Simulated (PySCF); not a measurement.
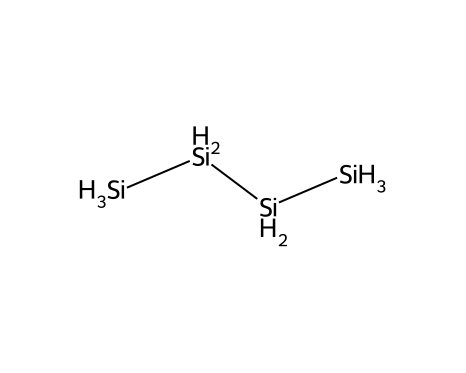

Source: calculation with PySCF.

2D structure.

**Transcribe the drawing into SMILES.**

[SiH3][SiH2][SiH2][SiH3]

**What is the molecular formula?**

Si4H10.

Run time: the PBE0-D3(BJ)/def2-SVP geometry optimisation behind this (14 atoms in its input) took 58 s of wall time on one thread of Arm Neoverse V2, with a peak memory of 0.51 GiB. The host was shared, so the time is rough.
